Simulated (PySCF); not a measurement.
# N2H (dinitrogen monohydride): levels of theory compared

Wanted: a comparison of 6 runs (UHF/3-21G, U-r2SCAN/def2-TZVPPD, UB3LYP/def2-TZVPPD, UBLYP/def2-TZVPPD, UCAM-B3LYP/def2-TZVPPD, UTPSS/def2-TZVPPD) of N2H (dinitrogen monohydride). The job is set up through a Python script.

The results are computed with PySCF 2.14.0.

1 further run of the same task is left out (set aside as unsound or not needed). Runs told in other sessions of the task aren't counted.

## 1. Starting point

The species is N2H (3 atoms), meant as a doublet with charge 0. As SMILES, `[N]=N`. The coordinates come from a GFN2-xTB relaxation.

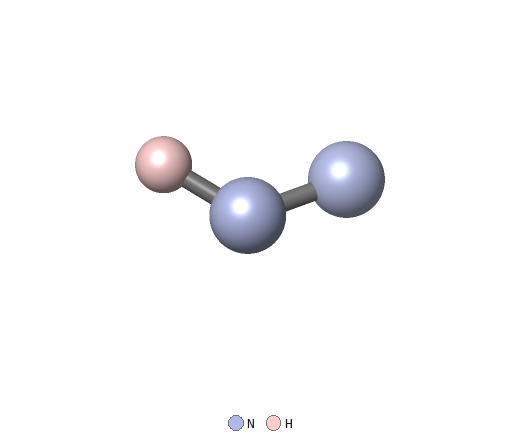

The structure, seen from a chosen angle (nitrogen light blue, hydrogen pink).

## 2. A single-point energy at UHF/3-21G (run 1)

Contents of geometry.xyz:

```xyz
3

N      0.715210    -0.640440     0.325220
N     -0.243160    -0.185380    -0.152740
H     -0.472040     0.825820    -0.172480
```

Contents of input.py:

```python
# dinitrogen monohydride
from pyscf import gto, scf

molecule = gto.M(
    atom='geometry.xyz',
    basis='3-21g',
    verbose=3,
    spin=1,
    max_memory=1860,
)

mf = scf.UHF(molecule)
mf.conv_tol = 1e-10
mf.kernel()
if not mf.converged:
    mf = mf.newton().run(mf.mo_coeff, mf.mo_occ)

energy = mf.e_tot
print('E = %.10f Eh' % energy)
```

Launch:

```sh
$ OMP_NUM_THREADS=1 python input.py
```

Log:

```text
converged SCF energy = -108.786587544813  <S^2> = 0.85068278  2S+1 = 2.0982686
E = -108.7865875448 Eh
```

Wall time 0.87 s (1 thread of AMD EPYC 7R43 (Zen 3), shared host); peak memory 0.1 GiB.

## 3. A single-point energy at U-r2SCAN/def2-TZVPPD (run 2)

Contents of run.py:

```python
from pyscf import gto, dft

molecule = gto.M(
    atom='''
N      1.351551    -1.210256     0.614577
N     -0.459506    -0.350317    -0.288637
H     -0.892026     1.560574    -0.325940
''',
    basis='def2-tzvppd',
    verbose=3,
    spin=1,
    unit='bohr',
    charge=0,
    max_memory=1860,
)

mf = dft.UKS(molecule, xc='r2scan')
mf.grids.level = 5
mf.conv_tol = 1e-10
mf.kernel()
if not mf.converged:
    mf = mf.newton().run(mf.mo_coeff, mf.mo_occ)

energy = mf.e_tot
print(f'total energy: {energy:.8f} hartree')
```

Launch:

```sh
$ OMP_NUM_THREADS=1 python run.py
```

Log:

```text
converged SCF energy = -110.018156540442  <S^2> = 0.75591107  2S+1 = 2.0059024
total energy: -110.01815654 hartree
```

Wall time 27 s (1 thread of AMD EPYC 7R43 (Zen 3), shared host); peak memory 0.49 GiB.

Runs 3 to 5 aren't shown in full; the table further down has their settings and results.

## 4. A single-point energy at UTPSS/def2-TZVPPD (run 6)

Contents of calc.py:

```python
from pyscf import gto, dft

mol = gto.Mole()
mol.atom = '''
N      0.715210    -0.640440     0.325220
N     -0.243160    -0.185380    -0.152740
H     -0.472040     0.825820    -0.172480
'''
mol.spin = 1
mol.charge = 0
mol.max_memory = 1860
mol.basis = 'def2-tzvppd'
mol.verbose = 4
mol.build()

mf = dft.UKS(mol, xc='tpss')
mf.conv_tol = 1e-10
mf.grids.level = 5
mf.kernel()
if not mf.converged:
    mf = mf.newton().run(mf.mo_coeff, mf.mo_occ)

e_final = mf.e_tot
print(f'total energy: {e_final:.8f} hartree')
```

Launch:

```sh
$ OMP_NUM_THREADS=1 python calc.py
```

Log:

```text
PySCF version 2.14.0

[INPUT] num. atoms = 3
[INPUT] num. electrons = 15
[INPUT] charge = 0
[INPUT] spin (= nelec alpha-beta = 2S) = 1
[INPUT] symmetry False subgroup None
[INPUT] Mole.unit = angstrom
[INPUT] Symbol           X                Y                Z      unit          X                Y                Z       unit  Magmom
[INPUT]  1 N      0.715210000000  -0.640440000000   0.325220000000 AA    1.351551021550  -1.210256199216   0.614576730231 Bohr   0.0
[INPUT]  2 N     -0.243160000000  -0.185380000000  -0.152740000000 AA   -0.459505804449  -0.350317428972  -0.288636768266 Bohr   0.0
[INPUT]  3 H     -0.472040000000   0.825820000000  -0.172480000000 AA   -0.892026319840   1.560573628188  -0.325939961965 Bohr   0.0

[... 42 lines left out ...]
WARN: HOMO -0.146643310873181 >= LUMO -0.146643310873188
[... 50 lines left out ...]
converged SCF energy = -110.096161927225  <S^2> = 0.7543749  2S+1 = 2.0043701
total energy: -110.09616193 hartree
```

Run time: 27 s. Hardware: 1 thread of AMD EPYC 7R43 (Zen 3), shared host; peak memory 0.49 GiB.

## 5. Overview of the runs

```csv
run,level,integration grid,energy (Eh),dipole moment (D),HOMO energy (eV),LUMO energy (eV),wall time
1,UHF/3-21G,–,-108.786588,2.24,-9.97,4.40,0.87 s
2,U-r2SCAN/def2-TZVPPD,5,-110.018157,1.94,-4.92,-2.37,27 s
3,UB3LYP/def2-TZVPPD,5,-110.079938,1.99,-5.87,-1.93,13 s
4,UBLYP/def2-TZVPPD,5,-110.062973,1.91,-4.47,-2.83,11 s
5,UCAM-B3LYP/def2-TZVPPD,5,-110.031985,2.06,-7.59,-0.34,22 s
6,UTPSS/def2-TZVPPD,5,-110.096162,1.93,-4.69,-2.59,27 s
```

## 6. Results

| quantity | value |
| --- | --- |
| run 6: total energy | -110.09616 Eh |
| run 6: dipole moment | 1.93 D |
| run 6: HOMO energy (highest over α and β) | -4.69 eV |
| run 6: LUMO energy (lowest over α and β) | -2.59 eV |
| run 6: ⟨S²⟩ | 0.754 |

The dipole moment (its size) runs from 1.91 D (UBLYP/def2-TZVPPD) to 2.24 D (UHF/3-21G). The two ends differ in method and basis. Totals of different functionals can't be ranked against each other. Spin contamination of the reference: run 1 ⟨S²⟩ = 0.85. All runs together took 1.7 min, the longest 27 s.
